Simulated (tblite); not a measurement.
# Run report: AlZnH2OF, polarizability calculation

The run: polarizability calculation of AlZnH2OF, SMILES [OH][AlH][Zn][F]. Method and program: GFN2-xTB, R-SCC (tblite 0.8.0).

The geometry comes from this level: GFN2-xTB.

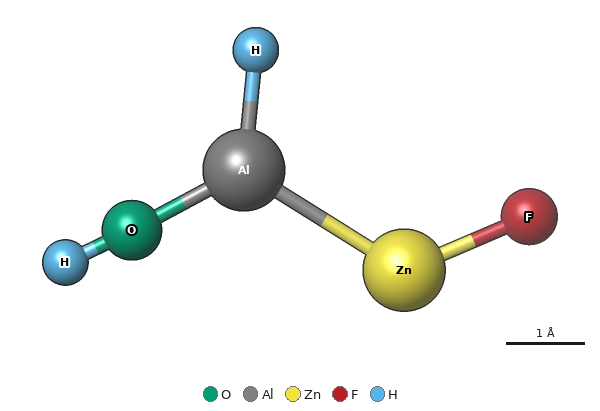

**Figure 1.** The structure as given in the input (ball-and-stick view, seen on its broad side). Sticks mark near contacts. Bond lengths as drawn: Al–H 1.55 Å, Al–O 1.63 Å, Al–Zn 2.43 Å, F–Zn 1.76 Å and H–O 0.95 Å.

**Input file (calc.py)**
```python
import json
import numpy as np
from tblite.interface import Calculator
from tblite.library import ffi
from tblite.interface import symbols_to_numbers

symbols = list(map(str, np.loadtxt("molecule.xyz", skiprows=2, usecols=0, dtype=str, ndmin=1)))
numbers = np.array(symbols_to_numbers(symbols))
positions = np.loadtxt("molecule.xyz", skiprows=2, usecols=(1, 2, 3), ndmin=2) / 0.52917721

def dipole(field):
    calculator = Calculator("GFN2-xTB", numbers, positions, charge=0, uhf=0)
    calculator.set("verbosity", 0)
    calculator.set("accuracy", 0.01)
    calculator.add("electric-field", ffi.new("double[3]", list(field)))
    return calculator.singlepoint()

F = 0.001  # field step, atomic units
sp = dipole([0.0, 0.0, 0.0])
alpha = np.array([(dipole(F * v).get('dipole') - dipole(-F * v).get('dipole')) / (2 * F) for v in np.eye(3)])
print(f"E = {sp.get('energy'):.8f} Eh")
print("polarizability tensor (bohr^3)")
for row in alpha:
    print("".join(f"{v:12.4f}" for v in row))
w = np.linalg.eigvalsh((alpha + alpha.T) / 2)
print("principal values", np.round(w, 3), " isotropic %.3f" % w.mean())
out = {k: np.asarray(sp.get(k)).tolist() for k in ("energy", "gradient", "charges", "dipole", "orbital-energies", "orbital-occupations")}
out.update(symbols=symbols, positions=(positions * 0.529177210903).tolist(), alpha=alpha.tolist())
json.dump(out, open("results.json", "w"))
```

**File molecule.xyz**
```
6

O     -1.143250     1.380750    -0.410980
Al     0.090120     0.489090     0.179600
Zn     0.139390    -1.908190    -0.212450
F      1.479350    -2.972520     0.208380
H     -1.844030     1.931990    -0.737510
H      1.278420     1.078880     0.972950
```

Hardware: 1 thread of Intel Xeon @ 2.70GHz, 189 GiB of memory available, shared host.

Run as:
```bash
python calc.py
```

**Log**
```
E = -11.55766475 Eh
polarizability tensor (bohr^3)
     44.0549     -0.6681      5.3720
     -0.6685     71.4763      6.0701
      5.3718      6.0702     39.0667
principal values [34.807 47.212 72.579]  isotropic 51.533
```

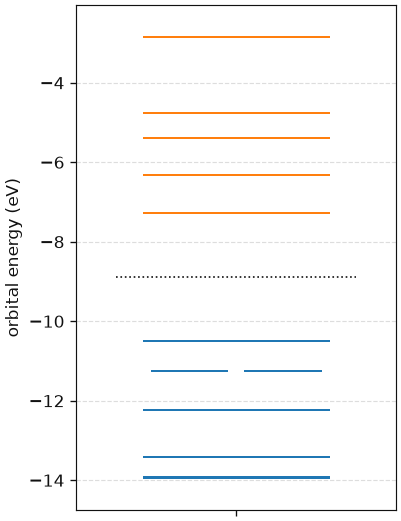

**Figure 2.** Orbital energies near the frontier; the dotted line parts filled from empty levels, and levels within 0.02 eV of each other stand side by side. Highest filled −10.49 eV, lowest empty −7.29 eV, 3.20 eV apart.

**Results in brief**

```tsv
quantity	value
outcome	converged
total energy	−11.557665 hartree
basis functions	23
largest force	0.026 eV/Å
HOMO	−10.49 eV
LUMO	−7.29 eV
dipole moment	6.22 D
peak memory	0.067 GiB
```

The tblite run behind this (6 atoms in its input) took 0.33 s of wall time on one thread of Intel Xeon at 2.7 GHz. The machine was shared, so the time is rough.
